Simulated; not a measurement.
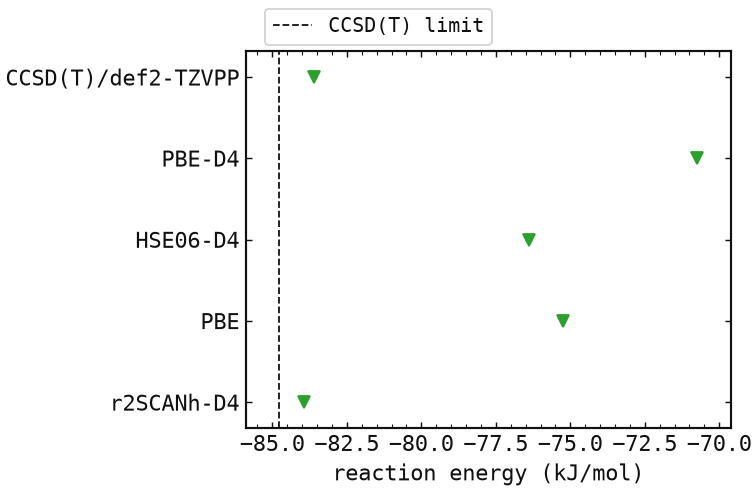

Electronic reaction energy of Si₃H₈O₂ (O[SiH2][SiH2]O[SiH3]) + H₂S (S) → SiH₄SO (O[SiH2]S) + Si₂H₆O ([SiH3]O[SiH3]) (SMILES in brackets) at several levels (functionals in def2-TZVPP unless a basis is named), isolated molecules at PBE0-D4 triple-zeta geometries, minima by their frequencies, no zero-point or thermal terms. The line is frozen-core CCSD(T) at the basis limit (MP2 extrapolated from triple and quadruple zeta, plus CCSD(T) less MP2 in a smaller set). No dispersion term is added to PBE. The distance of CCSD(T)/def2-TZVPP to the limit includes basis error.

What do zero-point energy and temperature add?

Answer. Zero-point change 4.9 kJ/mol; at 298.15 K and 1 bar the CCSD(T) limit plus thermal terms gives an enthalpy of reaction of −82.9 and a free energy of −85.7 kJ/mol (harmonic PBE0-D4 modes, ideal gas).

Give the values.

Answer.
```
             level  kJ/mol  less CCSD(T) limit
CCSD(T)/def2-TZVPP   −83.6                 1.2
            PBE-D4   −70.7                14.0
          HSE06-D4   −76.4                 8.4
               PBE   −75.3                 9.5
        r2SCANh-D4   −83.9                 0.8
     CCSD(T) limit   −84.8                 0.0
```

Known limits of this run: one conformer of each flexible molecule.
